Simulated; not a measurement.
## Run report: CeI3, single-point calculation (part 1 of 2)

CeI3 (Fm-3m, 4 atoms in the cell), computed with DFT, PBE, plane waves, PAW, Ueff = 5 eV on Ce f.

The structure was built on a prototype by a generator; it need not be a known phase. The run did not end well. Figures and captions count atoms from 1; the log counts them from 0 in places.

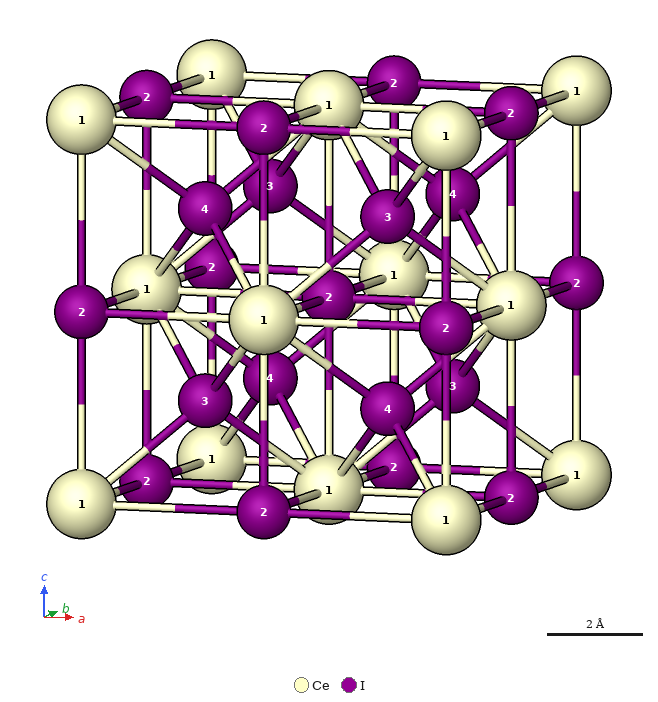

*The input geometry (ball-and-stick view of the cell 4 times as large as that of the calculation, set on its symmetry axes, seen slightly off an axis; atoms are numbered from 1 in the order of the input). An atom can appear more than once, as a periodic image.*

The input:
```yaml
crystal:
  lattice:
    - [0.0, 4.100697074, 4.100697074]
    - [4.100697074, 0.0, 4.100697074]
    - [4.100697074, 4.100697074, 0.0]
  atoms:
    - { symbol: Ce, position: [0.0, 0.0, 0.0], spin: 1.0 }
    - { symbol: I, position: [0.5, 0.5, 0.5] }
    - { symbol: I, position: [0.25, 0.25, 0.25] }
    - { symbol: I, position: [0.75, 0.75, 0.75] }
basis:
  ecutwfc: 420
  ecutrho_ratio: 8
kpoints:
  mp_grid: { grid: [6, 6, 6] }
hamiltonian:
  xc: pbe
  hubbard: { sites: [{ species: Ce, l: f, u_eff: 5.0 }] }
scf:
  occupations: { method: tetrahedron }
output:
  forces: true
  stress: true
magnetization:
  spin_polarized: true
```

Hardware: 2 threads of Arm Neoverse V1, 24 GiB of memory available, shared host.

Launch command:
```bash
dft run input.yaml --threads 2 --pin off --max-ram 2662MiB --backend cpu --events-out ev --progress --plain --runs-dir out
```

Log:
```
Warning: output.forces, output.stress, relax.cell or npt_langevin: where a Kohn–Sham band that disperses or a degenerate level is filled in part under the method tetrahedron, the forces or the stress that this run publishes need not agree with its energy (scf.occupations.method in the input reference, under Limitations); prefer a smearing scheme for the forces or the stress
Ce: projections on atomic orbitals take those of the free atom [Kr 4d10] 4f1 5s2 5p6 5d1 6s2, of charge +0.00 (hamiltonian.pseudopotentials.projection_atoms); the dataset's partial waves leave at most 1.4e-5 of an orbital's norm unspanned inside its sphere
I: projections on atomic orbitals take those of the free atom [Kr] 4d10 5s2 5p5, of charge +0.00 (hamiltonian.pseudopotentials.projection_atoms); the dataset's partial waves leave at most 9.4e-6 of an orbital's norm unspanned inside its sphere
band count auto-derived: 42, from the close of a first SCF at 39 (N_el = 63.0; filled up to band 32; 39 by the electrons, moments and atoms)
Engine: dft, aarch64-unknown-linux-gnu
Pseudopotentials: kind: paw
Pseudopotential: Ce, paw, valence charge 12, recommended cutoff 420 eV (normal), Ce.paw
Pseudopotential: I, paw, valence charge 17, recommended cutoff 420 eV (normal), I.paw
Functional definition: PBE
  parameter kappa = 0.804
  parameter beta = 0.06672455060314922
  exchange = pbe_x(kappa = kappa, mu = beta*pi^2/3)
  correlation = pbe_c(beta = beta)
Crystal: 4 atoms, lattice volume = 137.912 Å³
Basis set: ecut = 420 eV, 2733 PW (Γ), exchange–correlation on 120×120×120 points (8 copies of the dense FFT grid, shifted against one another)
Bands: 39, of which v1, the nominal top of the filled ones, is band 32 counted from 1 (31 counted from 0)
Symmetry: 48 space group operations
Space group: Fm-3m (ITA 225), of the structure as read, at distance tolerance 5.2e-5 Å
Magnetic group: BNS 225.116 (UNI 1618), of the structure as read, at distance tolerance 5.2e-5 Å
k-points: 16 of 216
Non-local potential: Ce, projectors of the file, l = 0: 3, l = 1: 2, l = 2: 2, l = 3: 3
Non-local potential: I, projectors of the file, l = 0: 2, l = 1: 2, l = 2: 2, l = 3: 2
PAW form: soft (Blöchl's): semilocal exchange-correlation on the pseudo side does not see the compensation charge
PAW one-centre angular grid: Ce, 590 points (default); XC on 64 Gauss nodes
PAW one-centre angular grid: I, 590 points (default); XC on 64 Gauss nodes
Initial density: superposition of atomic densities (chi_scale 0.1, normalization cell, long waves kept (reshape's long-wave potential 0.00 eV rms))
Starting moments: Σ|m| = 1 μB on 1 of 4 sites
Initial wavefunctions: pseudopotential atomic-orbital guess
Functional: x = pbe(κ = 0.804, μ = 0.2195149727645171), c = pbe(β = 0.06672455060314922)
SCF iter   1: F=—  HF=-29117.024667 eV  |F-HF|=—  |Δ(HF+E_count)|=         —  Δρ=5.79e-2 (↑5.79e-2 ↓5.72e-2)  dr2=8.64e0  dr2_m=1.05e-1  M=0.696 μB ∫|m|=0.891 μB  β_m=0.30  ethr=3.10e-3  ⟨swp⟩=6.7  Hψ=5048  notcnv=0
preconditioner: auto → Kerker (q_TF=auto, 2.394 Å⁻¹)  [metal: no gap  n_scr=26 (ndim 8)  ℏωp=15.8 eV  f_vac=0.001]
spin=Collinear: Kerker preconditioning applied to the charge; magnetization (m = ρ↑ − ρ↓) channel mixes plain (no charge-response kernel on spin).
SCF iter   2: F=—  HF=-29115.578842 eV  |F-HF|=—  |Δ(HF+E_count)|=    1.45e0  Δρ=4.24e-2 (↑4.24e-2 ↓3.88e-2)  dr2=4.59e0  dr2_m=1.41e0  M=1.000 μB ∫|m|=1.647 μB  β_m=1.00  ethr=3.10e-3  ⟨swp⟩=4.0  Hψ=2616  notcnv=0  defer=22
SCF iter   3: F=—  HF=-29115.147533 eV  |F-HF|=—  |Δ(HF+E_count)|=   4.31e-1  Δρ=1.92e-2 (↑1.92e-2 ↓1.44e-2)  dr2=9.48e-1  dr2_m=3.07e-2  M=1.000 μB ∫|m|=1.360 μB  β_m=0.30  ethr=3.10e-3  ⟨swp⟩=3.8  Hψ=2684  notcnv=0  defer=29
SCF iter   4: F=—  HF=-29115.345581 eV  |F-HF|=—  |Δ(HF+E_count)|=   1.98e-1  Δρ=6.72e-3 (↑6.72e-3 ↓5.64e-3)  dr2=7.46e-2  dr2_m=1.41e-2  M=1.000 μB ∫|m|=1.286 μB  β_m=0.30  ethr=1.50e-3  ⟨swp⟩=4.1  Hψ=2410  notcnv=0  defer=30
SCF iter   5: F=—  HF=-29115.546491 eV  |F-HF|=—  |Δ(HF+E_count)|=   2.01e-1  Δρ=4.06e-3 (↑4.06e-3 ↓1.86e-3)  dr2=1.74e-2  dr2_m=8.45e-3  M=1.000 μB ∫|m|=1.277 μB  β_m=1.00  ethr=1.18e-4  ⟨swp⟩=4.2  Hψ=2243  notcnv=0  defer=44
SCF iter   6: F=—  HF=-29115.651932 eV  |F-HF|=—  |Δ(HF+E_count)|=   1.05e-1  Δρ=3.04e-3 (↑3.04e-3 ↓8.53e-4)  dr2=1.91e-2  dr2_m=2.17e-3  M=1.000 μB ∫|m|=1.307 μB  β_m=1.00  ethr=2.75e-5  ⟨swp⟩=4.0  Hψ=2168  notcnv=0  defer=49
SCF iter   7: F=—  HF=-29115.705424 eV  |F-HF|=—  |Δ(HF+E_count)|=   5.35e-2  Δρ=1.09e-3 (↑1.09e-3 ↓7.23e-4)  dr2=9.00e-3  dr2_m=1.78e-4  M=1.000 μB ∫|m|=1.314 μB  β_m=1.00  ethr=2.75e-5  ⟨swp⟩=5.2  Hψ=2513  notcnv=0  defer=60
SCF iter   8: F=—  HF=-29115.737053 eV  |F-HF|=—  |Δ(HF+E_count)|=   3.16e-2  Δρ=1.29e-3 (↑1.29e-3 ↓3.65e-4)  dr2=1.96e-3  dr2_m=3.81e-4  M=1.000 μB ∫|m|=1.286 μB  β_m=0.30  ethr=1.43e-5  ⟨swp⟩=5.8  Hψ=2566  notcnv=0  defer=59
Mixer restart at iter 8: flushing history
spin-set hold released at iteration 8 (site moments contracting): the magnetisation degrees of freedom join the quasi-Newton model from the next iteration; the mixer history was flushed
SCF iter   9: F=—  HF=-29115.753734 eV  |F-HF|=—  |Δ(HF+E_count)|=   1.67e-2  Δρ=6.41e-4 (↑6.41e-4 ↓2.48e-4)  dr2=2.59e-3  dr2_m=1.22e-4  M=1.000 μB ∫|m|=1.325 μB  β_m=0.65  ethr=3.11e-6  ⟨swp⟩=3.7  Hψ=1890  notcnv=0  defer=55
SCF iter  10: F=—  HF=-29115.772306 eV  |F-HF|=—  |Δ(HF+E_count)|=   1.86e-2  Δρ=1.64e-3 (↑1.64e-3 ↓1.15e-4)  dr2=7.75e-3  dr2_m=7.98e-4  M=1.000 μB ∫|m|=1.371 μB  β_m=0.82  ethr=3.11e-6  ⟨swp⟩=6.0  Hψ=2612  notcnv=0  defer=61
SCF iter  11: F=—  HF=-29115.775097 eV  |F-HF|=—  |Δ(HF+E_count)|=   2.79e-3  Δρ=7.02e-4 (↑7.02e-4 ↓1.18e-4)  dr2=6.95e-4  dr2_m=1.62e-4  M=1.000 μB ∫|m|=1.358 μB  β_m=0.91  ethr=3.11e-6  ⟨swp⟩=6.3  Hψ=2682  notcnv=0  defer=65
SCF iter  12: F=—  HF=-29115.775077 eV  |F-HF|=—  |Δ(HF+E_count)|=   2.00e-5  Δρ=5.89e-5 (↑5.89e-5 ↓4.93e-5)  dr2=1.93e-5  dr2_m=2.85e-7  M=1.000 μB ∫|m|=1.365 μB  β_m=0.96  ethr=1.10e-6  ⟨swp⟩=4.6  Hψ=2163  notcnv=0  defer=64
SCF iter  13: F=—  HF=-29115.775165 eV  |F-HF|=—  |Δ(HF+E_count)|=   8.76e-5  Δρ=1.38e-5 (↑1.38e-5 ↓1.26e-5)  dr2=1.71e-6  dr2_m=4.29e-9  M=1.000 μB ∫|m|=1.365 μB  β_m=0.98  ethr=3.06e-8  ⟨swp⟩=4.2  Hψ=2187  notcnv=0  defer=66
SCF iter  14: F=—  HF=-29115.775165 eV  |F-HF|=—  |Δ(HF+E_count)|=   1.05e-7  Δρ=8.50e-6 (↑8.50e-6 ↓3.76e-6)  dr2=2.58e-7  dr2_m=1.21e-8  M=1.000 μB ∫|m|=1.365 μB  β_m=0.98  ethr=2.72e-9  ⟨swp⟩=4.0  Hψ=2419  notcnv=0  defer=67
SCF iter  15: F=-29115.775164 eV  HF=-29115.775164 eV  |F-HF|=1.90e-9  |Δ(HF+E_count)|=   4.12e-7  Δρ=1.78e-6 (↑1.78e-6 ↓1.11e-6)  dr2=8.11e-9  dr2_m=7.71e-10  M=1.000 μB ∫|m|=1.365 μB  ethr=1.59e-10  ⟨swp⟩=4.4  Hψ=4477  notcnv=0
SCF 1, on 39 bands, converged in 15 iterations: F = -29115.775164 eV; the run's SCF on all bands comes behind
  greatest PAW one-centre occupation: 0.999 electrons in one spin orbital (limit 2), on the I atom at site 1 (counted from 0), in its partial waves of l = 2
The result of the SCF on 39 bands, without a stress, told ahead of the SCF on all bands, whose result is the run's:
SCF converged after 15 iterations
Magnetization: 1.0000 μB (32.0000 up, 31.0000 down)
Absolute magnetization: 1.3652 μB (∫|ρ↑−ρ↓|, with the PAW one-centre terms)
Spin contamination: 0.0948 ħ² per cell (⟨S²⟩ above its minimum at these occupations)
Per-site moments (μB) at R_I (Å): [(1.1455946676976436, 1.4649144837147627), (-0.09455495197245636, 1.464914483714763), (-0.03730029878926532, 1.464914483714763), (-0.0373002987892652, 1.4649144837147627)]
Free energy (F): -29115.775164 eV
Harris-Foulkes:  -29115.775164 eV  (|F-HF|=1.90e-9)
Internal energy: -29115.772570 eV  (E = F + TS)
E sigma→0 (E₀):  -29115.775164 eV
Entropy (-TS):   -0.002594 eV (-0.649 meV/atom)
Fermi energy:    9.441875 eV
--- Per-component energies (eV) ---
  E_band       = -1049.106783
  E_kinetic    = 926.820093
  E_local      = -5783.434512  (includes V_loc(G=0)·N_el)
  E_nonlocal   = -303.627114
  E_hartree    = 2977.187253
  E_xc         = -603.423304
  E_vxc        = -628.427413  (∫ρ·V_xc dr)
  E_hubbard    = 1.907474  (on-site DFT+U / exact-exchange correction)
  E_vhub       = 0.791847  (the Hubbard potential's part of the band-sum identity)
  E_paw        = -19930.427906  (= ΣΔE_a)
  E_vpaw       = -1215.607774  (= ΣTr[D̂ρ^β])
  E_aug_tail   = -0.000005  (compensation charges beyond the density's cutoff)
  E_ewald      = -6400.774550
  E_smearing   = -0.002594  (= −TS)
  E_closure    = -0.000000  (closes the sum)
  Σ components = -29115.775164   (vs F -29115.775164, Δ=0.00e0)
--- Forces (eV/Å), atoms counted from 1 ---
  atom   1  Ce    -0.00000000     0.00000000    -0.00000000
  atom   2  I      0.00000000    -0.00000000    -0.00000000
  atom   3  I      0.00000000    -0.00000000     0.00000000
  atom   4  I     -0.00000000     0.00000000    -0.00000000
  max |Σ_I F_I| component: 2.31e-18 eV/Å
--- Band table (eV; the first three rows and the last of 32) ---
  k-point 0 ↑: bands = ["-35.5532", "-35.5532", "-35.5525", "-35.5525", "-35.5525", "-35.5521", "-35.5521", "-35.5521", "-35.5517", "-35.5517", "-34.8420", "-34.8420", "-34.8420", "-34.8404", "-34.8404", "-26.4150", "-9.0764", "-9.0764", "-9.0764", "-4.0791", "-2.7964", "-1.7903", "5.5392", "5.5392", "5.5392", "6.3389", "6.3389", "6.3389", "8.5086", "8.5086", "8.5086", "9.5078", "9.5078", "9.5078", "10.1893", "10.1893", "11.2629", "11.5829", "11.5844"]
  k-point 1 ↑: bands = ["-35.5531", "-35.5531", "-35.5525", "-35.5525", "-35.5525", "-35.5521", "-35.5521", "-35.5521", "-35.5518", "-35.5518", "-34.8420", "-34.8420", "-34.8420", "-34.8404", "-34.8404", "-26.4149", "-9.0857", "-9.0771", "-9.0771", "-3.9655", "-2.8566", "-1.8903", "5.4306", "5.4913", "5.4913", "6.3694", "6.3694", "6.9439", "8.0075", "8.4727", "8.4727", "9.4679", "9.4679", "9.4875", "10.5685", "10.5685", "11.2619", "11.5807", "11.5848"]
  k-point 2 ↑: bands = ["-35.5528", "-35.5528", "-35.5524", "-35.5524", "-35.5524", "-35.5522", "-35.5522", "-35.5522", "-35.5521", "-35.5521", "-34.8420", "-34.8420", "-34.8420", "-34.8404", "-34.8404", "-26.4147", "-9.1037", "-9.0786", "-9.0786", "-3.6734", "-3.0211", "-2.1051", "5.3723", "5.3723", "5.5300", "6.5003", "6.5003", "6.8948", "8.3827", "8.3827", "8.5649", "9.4356", "9.4356", "9.4767", "11.2631", "11.3119", "11.3119", "11.5842", "11.7076"]
  k-point 15 ↓: bands = ["-35.5589", "-35.5587", "-35.5581", "-35.5580", "-35.5580", "-35.5579", "-35.5579", "-35.5579", "-35.5578", "-35.5578", "-34.8554", "-34.8554", "-34.8554", "-34.8537", "-34.8537", "-25.8661", "-8.6888", "-8.6705", "-8.6619", "-3.2204", "-3.1474", "-2.6415", "4.5635", "5.2898", "5.9843", "6.2654", "7.3880", "7.8043", "8.2666", "8.6546", "8.8032", "11.2319", "11.5474", "11.6096", "11.9093", "11.9898", "12.0415", "12.0434", "12.0541"]
Of that result alone: this state was not tested for a lower state beside it, because cold or Methfessel-Paxton smearing, or corrected tetrahedra, fill the levels in a way that the test cannot read (fill_not_monotonic; see scf.lower_state_search)
Bands: 42, of which v1, the nominal top of the filled ones, is band 32 counted from 1 (31 counted from 0)
Initial density: handed on by an earlier stage of this run
Starting moments: Σ|m| = 1 μB on 1 of 4 sites; this step starts from the density that it was given
iter 1 solved again at ethr=1.13e-7 eV; its pass at ethr=3.10e-3 eV (dr2=7.10e-5 eV) is discarded
SCF iter   1: F=—  HF=-29115.775164 eV  |F-HF|=—  |Δ(HF+E_count)|=         —  Δρ=1.66e-6 (↑1.66e-6 ↓1.18e-6)  dr2=7.92e-9  dr2_m=6.37e-10  M=1.000 μB ∫|m|=1.365 μB  β_m=0.30  ethr=1.13e-7  ⟨swp⟩=4.9  Hψ=10258  notcnv=0
eigensolver tolerance schedule: the retry pair's looser diagonalisation over-reported the residual by 8968.66 of it (diagonalisation noise at 0.48 of the residual, at the tolerance the schedule requests for it); recorded, not acted on — ethr = c·dr2/N_el stays at c = 1.0e-1
spin=Collinear: Kerker preconditioning applied to the charge; magnetization (m = ρ↑ − ρ↓) channel mixes plain (no charge-response kernel on spin).
SCF iter   2: F=-29115.775164 eV  HF=-29115.775164 eV  |F-HF|=2.40e-9  |Δ(HF+E_count)|=   8.18e-8  Δρ=1.34e-6 (↑1.34e-6 ↓8.57e-7)  dr2=4.90e-9  dr2_m=4.07e-10  M=1.000 μB ∫|m|=1.365 μB  ethr=1.26e-11  ⟨swp⟩=5.2  Hψ=5094  notcnv=0
SCF 2 converged in 2 iterations: F = -29115.775164 eV  dr2 = 4.90e-9
Symmetry: 16 space group operations
k-points: 30 of 216
Initial density: read from a saved state, or passed on in memory by an earlier SCF of this step, an earlier step, the calling program or the single point that the run made first
iter 1 solved again at ethr=4.39e-4 eV; its pass at ethr=3.10e-3 eV (dr2=2.77e-1 eV) is discarded
```

Cost: the run behind this (4 atoms in its input) was stopped at its time limit after 80 s of wall time on 2 threads of Arm Neoverse V1. The machine was shared with other jobs. The program was a development build.
